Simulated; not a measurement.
FH₂NSi (SMILES N=[SiH]F)

Input file:

```
crystal:
  periodic: [false, false, false]
  atoms:
    - {symbol: F, position_ang: [-1.705896, -0.781647, 0.202384]}
    - {symbol: "N", position_ang: [0.310669, -0.879964, 2.306404]}
    - {symbol: Si, position_ang: [-0.250989, -0.536936, 0.876043]}
    - {symbol: H, position_ang: [-0.145450, -1.329001, 3.091152]}
    - {symbol: H, position_ang: [0.579751, 0.125910, -0.138669]}
basis:
  gaussian:
    orbitals: def2-TZVPD
hamiltonian:
  xc: {name: PBE0}
output: {forces: true, orbitals: {seedname: orbitals}}
```

Command:

```sh
dft run input.yaml --threads 1 --pin off --max-ram 2610MiB --events-out events.jsonl --progress --plain --runs-dir runs
```

Geometry: PBE0-D3(BJ)/pcseg-1.

These are results of isolated molecule in a Gaussian basis; Kohn-Sham density functional theory, functional PBE0, not measurements.

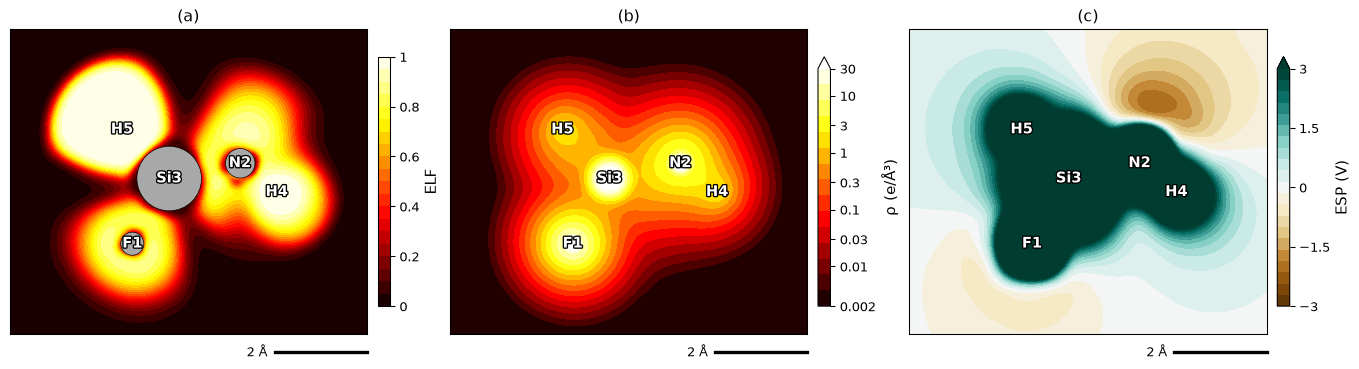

Figure 1. (a) electron localisation function; (b) total electron density; (c) electrostatic potential on the molecular plane. Grey discs cover the atomic cores in the ELF map.

### Interpret the plot.

- Atoms in the plane: F, N, Si and H.
- Si–N (1.57 Å): ρ at the midpoint is about 1.4 e/Å³; the ELF peaks at about 0.85 between the atoms: a short, strongly polar bond.
- Si–F (1.62 Å): ρ at the midpoint is about 1.1 e/Å³; the ELF peaks at about 0.85 in the valence shell of F, 0.6 Å from its nucleus, and is about 0.50 at the midpoint.
- N–H (1.01 Å): the density is about 2.8 e/Å³ at the midpoint; the ELF climbs to about 1 towards the hydrogen, as it does in any bond to H (a covalent bond by its length).
- Si–H (1.47 Å): ρ at the midpoint is about 0.86 e/Å³; the ELF climbs to about 1 towards the hydrogen.
- The ELF also peaks beside F1 and N2, away from the bonds: lone-pair regions.
- In this plane, outside the dense part of the molecule, the potential is most negative (−2.1 V) near N2.

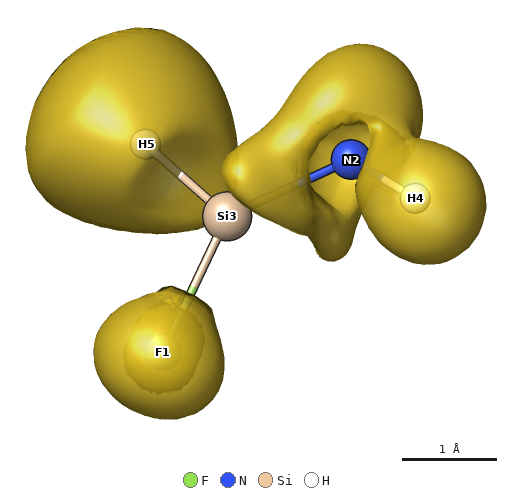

Figure 2. Isosurface of the ELF at 0.8 (yellow), seen at a tilt. Only the valence region is drawn (cores and ρ < 0.01 e/Å³ removed).

### Where are the electrons localised?

At this value the surface marks out one region around a hydrogen nucleus, one region wrapped around F (its lone pairs, merged into a ring or cap) and one joined region spread over several atoms (H, N, Si), in which their bonds and any lone pairs are merged.

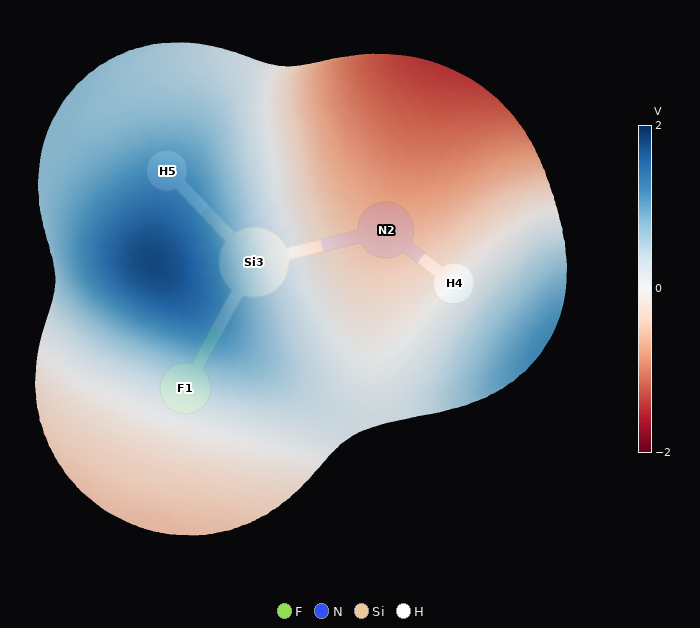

Figure 3. The electrostatic potential painted on the density surface at 0.001 e/bohr³, seen at a tilt; the colour scale runs from red (negative) to blue (positive).

### Where is the surface potential most negative and most positive?

The most negative region (about −1.4 V, or −32 kcal/mol for a unit charge) lies over N2, the most positive (about +1.8 V, or +42 kcal/mol for a unit charge) over Si3. N2 is a likely acceptor of a hydrogen bond.

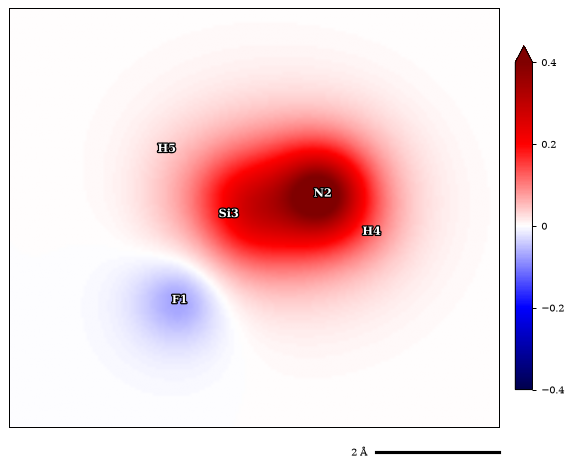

Figure 4. One frontier orbital on a plane 0.8 Å above the molecular plane (values in Å⁻³ᐟ²; the overall sign is arbitrary).

### Which orbital is it: HOMO or LUMO?

The HOMO, at −8.05 eV. Its weight (Hirshfeld) is mainly on N2 (about 60 %) and Si3 (about 30 %); it changes sign across the molecular plane (π type); π-bonding across N2–Si3.

The run behind this (5 atoms in its input) needed 2.2 s of wall time on one thread of Intel Xeon Platinum 8488C (Sapphire Rapids). The host was shared, so the time is rough. The program was a development build.
